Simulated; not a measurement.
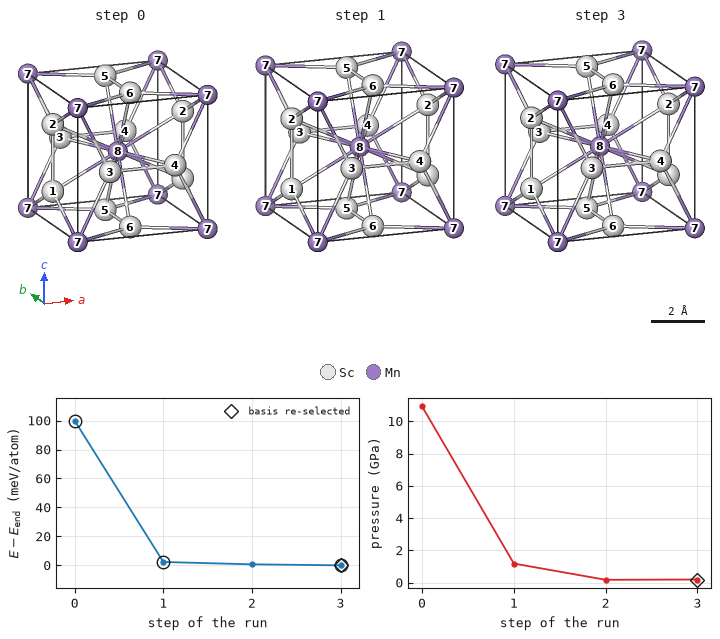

Frames of a relaxation of crystalline Sc$_{3}$Mn (built on the A15_223 type) (coarse preliminary run), marked on the history of the run. A ball-and-stick model of the cell of the calculation, seen slightly off an axis.

Case: A15 type (Pm-3n, No. 223).

The calculation used DFT PBE, scalar-relativistic, plane waves, PAW. Settings: plane-wave cutoff 420 eV; k-point mesh 4 × 4 × 4; occupations gaussian; smearing width 0.1 eV; collinear spin; cell and atoms relaxed; force threshold 0.04 eV/Å; at most 70 steps.

Q: Describe the path.

A: After 2 accepted moves (3 points after the start) the energy has fallen by 99.8 meV per atom. All forces vanish by symmetry, so only the cell relaxes. Pressure: 10.92 GPa at the start and 0.19 GPa at the end. At 1 point the geometry stayed and the basis and grid were re-selected for the new cell (energy shift of 0.7 meV per atom at most each time). No atom moves by more than 0.005 Å relative to the cell. The drawn cell changes as follows: a = b = c 5.278 → 5.570 Å (+5.5 %); the volume changes by +17.5 %. Some distances before and after: Sc1–Sc3 3.232 → 3.411 Å, Sc1–Mn7 2.951 → 3.114 Å, Sc1–Sc2 2.639 → 2.785 Å. The space group stays Pm-3n (No. 223). The run took 91 s on 1 thread of Arm Neoverse V1, on a shared host, peak memory 0.57 GiB. From step 0 to 1: volume +15.3 %, energy −97.5 meV per atom. From step 1 to 3: volume +1.9 %, energy −2.3 meV per atom.

| step | E − E(0), meV/atom | pressure, GPa | volume, Å³/atom | note |
| --- | --- | --- | --- | --- |
| 0 | 0.00 | 10.92 | 18.382 |  |
| 1 | -97.47 | 1.18 | 21.204 |  |
| 2 | -99.08 | 0.18 | 21.606 |  |
| 3 | -99.79 | 0.19 | 21.606 | same geometry, new basis |
